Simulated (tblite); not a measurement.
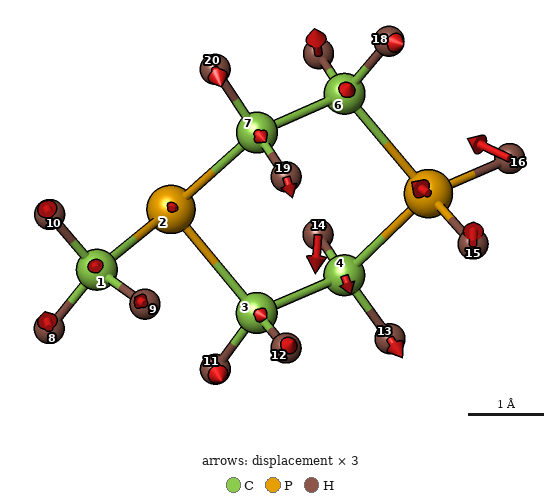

A relaxation of C₅H₁₃P₂ (charge +1). The starting structure is drawn; red arrows show the displacements, magnified 3 times. The two geometries are superimposed by the best rigid fit.

A ball-and-stick model, seen at a tilt.

Level of theory: GFN2-xTB geometry optimisation, gas phase in tblite 0.8.0. 

What happened in the run?

The atom that moves furthest after the best rigid fit is an H atom (0.26 Å). Largest moves by element: H 0.26 Å, P 0.13 Å, C 0.10 Å. Among the contacts that change: C–P 1.842 → 1.881 Å, H–P 1.408 → 1.378 Å, C–P 1.832 → 1.809 Å, C–P 1.849 → 1.836 Å. Bond angles that change, for instance: C–P–C 102.0° → 111.5°, C–P–H 113.0° → 108.6°, C–P–H 112.1° → 108.5°. The energy falls by 0.193 eV in 57 geometry steps. The run took 0.33 s on 1 thread of Arm Neoverse V2, with other jobs on the host.
